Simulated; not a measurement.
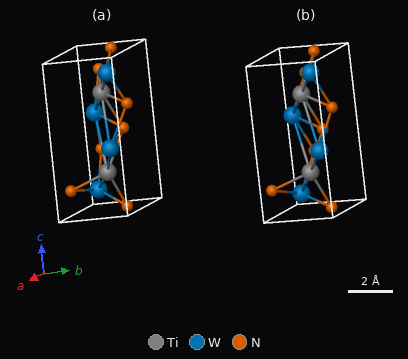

The structure of solid TiW2N3 (a generated structure, set up in P1) (coarse preliminary run) before (left) and after (right) a relaxation, at one scale.

Style: ball-and-stick. Shown: the cell of the calculation, slightly off an axis.

Method: DFT PBE, scalar-relativistic, plane waves, PAW.

Input
```yaml
crystal:
  lattice:
    - [2.5156237986, 1.3883005647, 2.7713480622]
    - [-2.5102237001, 1.343753846, 2.7892825767]
    - [-0.0717570815, -5.7857977328, 5.7245625796]
  atoms:
    - { symbol: Ti, position: [0.5063956634, 0.5218827555, 0.2410832834] }
    - { symbol: Ti, position: [0.4734057368, 0.5329349718, 0.7397602186] }
    - { symbol: W, position: [0.1605458339, 0.1850466964, 0.1052666929] }
    - { symbol: W, position: [0.152078453, 0.2427037097, 0.5871240478] }
    - { symbol: W, position: [0.8528686833, 0.773223432, 0.4194942322] }
    - { symbol: W, position: [0.8385007788, 0.8288411647, 0.8922814761] }
    - { symbol: "N", position: [0.6607092855, 0.0465010513, 0.1582474394] }
    - { symbol: "N", position: [0.6679888214, -0.0155767689, 0.6736693624] }
    - { symbol: "N", position: [1.0601937719, 0.2349197658, 0.3494800039] }
    - { symbol: "N", position: [1.025920789, 0.2979038216, 0.8466648056] }
    - { symbol: "N", position: [0.3042252587, 0.6477435747, -0.002234157] }
    - { symbol: "N", position: [0.2971669243, 0.7038758254, 0.4891625948] }
basis:
  ecutwfc: 420
kpoints:
  mp_grid: { grid: [6, 6, 4] }
hamiltonian:
  xc: pbe
scf:
  occupations: { method: gaussian, width: 0.2 }
  lower_state_search: "off"
output:
  forces: true
  stress: true
  eigenvalues: true
relax:
  adjacent_minimum: "off"
  f_tol: 0.025
  max_steps: 60
  cell: { stress_tol: 0.25 }
```

Launched with:
```bash
dft run input.yaml --threads 1 --pin off --max-ram 2560MiB --backend cpu --events-out ev --progress --plain --runs-dir out
```

> What changed between the two?

The run was cut off at its time limit before the relaxation converged, so the last structure is only a point on the way. N9 moves most relative to the cell: 0.43 Å roughly along [−2 3 −1]. By element the largest moves are N 0.43 Å, W 0.30 Å, Ti 0.17 Å. Cell: a 3.992 → 4.023 Å (+0.8 %), b 3.986 → 4.020 Å (+0.9 %), c 8.139 → 8.040 Å (−1.2 %), α 75.0° → 76.3°, β 76.4° → 76.2°, γ 78.1° → 76.4°. Volume +0.3 %. Near-neighbour distances that change, for instance: W4–W5 2.449 → 2.876 Å, W4–W5 (another image) 3.248 → 2.868 Å, Ti1–N9 2.516 → 2.173 Å, Ti2–N10 2.476 → 2.175 Å. Among the angles between lasting bonds that change: W3–N9–W4 158.9° → 134.6°, Ti1–N9–Ti1 115.5° → 135.7°, W4–N10–W6 117.4° → 135.4°. Within 0.06 Å the space group is P1 at the start and R32 at the end; at a tighter tolerance small leftover displacements or strains of the cell lower it. The energy falls by 456 meV per atom in 3 geometry steps. The largest force component goes from 5.5 to 0.1 eV/Å. Pressure: 19.40 GPa at the start and −0.65 GPa at the end. Cost: 9.2 min on 1 thread of Intel(R) Xeon(R) Processor @ 2.50GHz (Skylake/Cascade Lake), on a shared host, peak memory 0.73 GiB.
